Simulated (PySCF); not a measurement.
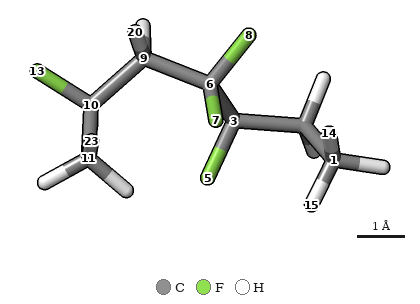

*The structure (stick view, seen at a tilt; atoms are numbered from 1 in the order of the input).*

Bond lengths as drawn: C–C 1.52 to 1.56 Å, C–F 1.36 to 1.37 Å and C–H 1.09 Å.

NMR shielding calculation of C$_{7}$H$_{10}$F$_{6}$

The run: NMR shielding calculation of C$_{7}$H$_{10}$F$_{6}$, SMILES CCC(F)(F)C(F)(F)CC(C)(F)F. Method and program: GIAO PBE0/pcSseg-1 NMR shielding, non-relativistic, gas phase (PySCF 2.14.0).

The geometry comes from this level: GFN2-xTB. Figures and captions count atoms from 1; the log counts them from 0 in places.

### Input
```
{"job": {"xc": "PBE0", "basis": "pcSseg-1", "kind": "nmr", "pop": false}, "charge": 0, "multiplicity": 1}
C     -2.888851     0.734587     0.442560
C     -2.354197    -0.301372    -0.538603
C     -0.833326    -0.301050    -0.641997
F     -0.449788    -1.209890    -1.579349
F     -0.385993     0.901131    -1.089389
C     -0.076965    -0.630384     0.678596
F     -0.135470     0.451278     1.498772
F     -0.777948    -1.599044     1.334661
C      1.358600    -1.121734     0.529348
C      2.366443    -0.164411    -0.120875
C      2.437995     1.241171     0.440908
F      2.167952    -0.122511    -1.465017
F      3.592431    -0.764747     0.017485
H     -2.621452     0.484036     1.465294
H     -2.493116     1.720113     0.209179
H     -3.972207     0.770053     0.371556
H     -2.667198    -1.307186    -0.254480
H     -2.724349    -0.094673    -1.545343
H      1.339207    -2.043539    -0.058489
H      1.723999    -1.355020     1.532801
H      3.303018     1.739682     0.009171
H      1.543203     1.795330     0.176083
H      2.543261     1.205166     1.520969
```

The first line tells a small driver script what to run in PySCF; the rest is the geometry in Å.

Run on 1 CPU thread, shared host.

Command:
```bash
OMP_NUM_THREADS=1 python <driver script> task.json out
```

### What the program printed
```
coarse grid: 20320 points
cycle   1  E = -870.5194340510  dE =  1.770e+00  |g| = 1.215e+00  |ddm| = 4.069e+00
cycle   2  E = -870.2320878686  dE =  2.873e-01  |g| = 1.859e+00  |ddm| = 1.760e+00
cycle   3  E = -870.7681100020  dE = -5.360e-01  |g| = 1.175e-01  |ddm| = 1.135e+00
cycle   4  E = -870.7705221006  dE = -2.412e-03  |g| = 5.361e-02  |ddm| = 1.160e-01
cycle   5  E = -870.7711272663  dE = -6.052e-04  |g| = 8.441e-03  |ddm| = 4.107e-02
cycle   6  E = -870.7711376803  dE = -1.041e-05  |g| = 3.654e-03  |ddm| = 7.718e-03
cycle   7  E = -870.7711397014  dE = -2.021e-06  |g| = 5.773e-04  |ddm| = 2.502e-03
final grid: 201800 points
cycle   8  E = -870.8884274997  dE = -1.012e-04  |g| = 1.148e-02  |ddm| = 4.388e-02
cycle   9  E = -870.8884072422  dE =  2.026e-05  |g| = 1.617e-02  |ddm| = 1.891e-02
cycle  10  E = -870.8884554414  dE = -4.820e-05  |g| = 1.410e-03  |ddm| = 1.036e-02
cycle  11  E = -870.8884557797  dE = -3.383e-07  |g| = 3.570e-04  |ddm| = 1.149e-03
cycle  12  E = -870.8884558020  dE = -2.234e-08  |g| = 8.959e-05  |ddm| = 2.591e-04
cycle  13  E = -870.8884558035  dE = -1.453e-09  |g| = 3.040e-05  |ddm| = 8.655e-05
cycle  14  E = -870.8884558036  dE = -1.392e-10  |g| = 8.032e-06  |ddm| = 2.597e-05
```

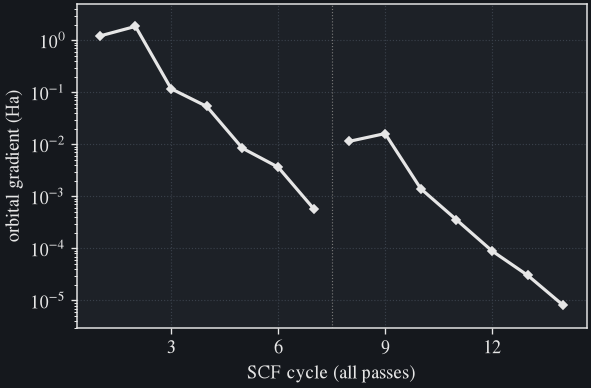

*Convergence of the self-consistent field: orbital gradient against the SCF cycle. The dotted line marks the change from a coarse to the final integration grid.*

The first 7 cycles use a coarse grid, the final grid takes over at cycle 8, and the field converges after 14 cycles in all.

```
converged SCF energy = -870.8884558036

GIAO shielding tensors (ppm)
atom      isotropic    diamagn.    paramagn.     s11        s22        s33       span
  0 C      177.425     247.539     -70.114    170.814    176.177    185.285     14.471
  1 C      155.056     249.969     -94.913    138.314    152.338    174.515     36.201
  2 C       60.879     242.595    -181.715     44.412     68.525     69.701     25.289
  3 F      290.533     476.892    -186.359    207.616    327.319    336.663    129.048
  4 F      309.107     478.382    -169.275    226.348    332.134    368.838    142.491
  5 C       61.657     246.589    -184.932     50.171     63.666     71.134     20.963
  6 F      291.173     478.600    -187.426    206.290    307.251    359.979    153.690
  7 F      290.670     476.057    -185.387    197.090    331.659    343.261    146.171
  8 C      139.800     250.504    -110.704    119.226    136.837    163.337     44.110
  9 C       60.275     244.868    -184.593     44.557     55.773     80.494     35.937
 10 C      160.770     250.999     -90.229    146.240    152.014    184.056     37.816
 11 F      277.727     478.334    -200.607    188.368    303.822    340.991    152.623
 12 F      273.379     470.609    -197.230    170.974    315.176    333.988    163.013
 13 H       30.298      30.320      -0.022     24.921     30.998     34.974     10.053
 14 H       30.457      30.377       0.080     25.790     29.880     35.702      9.913
 15 H       30.652      26.437       4.215     25.572     27.393     38.991     13.420
 16 H       29.363      30.606      -1.243     25.735     28.214     34.139      8.404
 17 H       29.586      29.660      -0.074     24.462     29.049     35.246     10.784
 18 H       28.574      30.618      -2.044     25.541     28.443     31.737      6.196
 19 H       29.300      30.386      -1.086     25.050     29.541     33.308      8.258
 20 H       29.793      27.252       2.541     25.941     27.212     36.226     10.286
 21 H       29.603      32.546      -2.944     24.868     30.655     33.285      8.418
 22 H       30.209      30.101       0.109     26.426     28.791     35.412      8.986
```

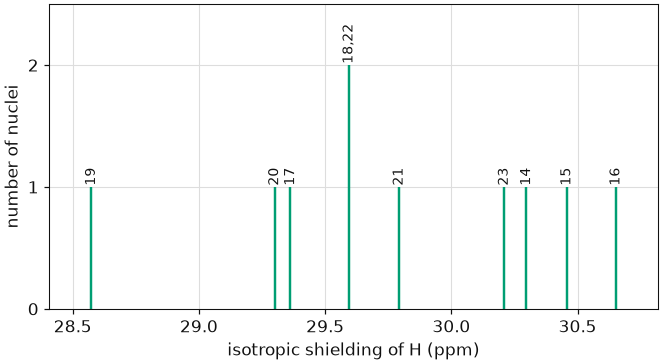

*Isotropic shieldings of the hydrogen nuclei in this fixed geometry, labelled by atom number; shielding grows to the right, so chemical shift grows to the left.*

The least shielded is H19 (28.6 ppm), the most shielded H16 (30.7 ppm).

### Key numbers

```tsv
quantity	value
outcome	converged
total energy	−870.888456 hartree
HOMO	−9.42 eV
LUMO	1.37 eV
dipole moment	2.34 D
isotropic shielding, C	60.3 to 177.4 ppm
isotropic shielding, F	273.4 to 309.1 ppm
isotropic shielding, H	28.6 to 30.7 ppm
wall time	73 s
peak memory	1.4 GiB
```

Hardware used: one thread of Arm Neoverse V1. The machine was shared with other jobs.
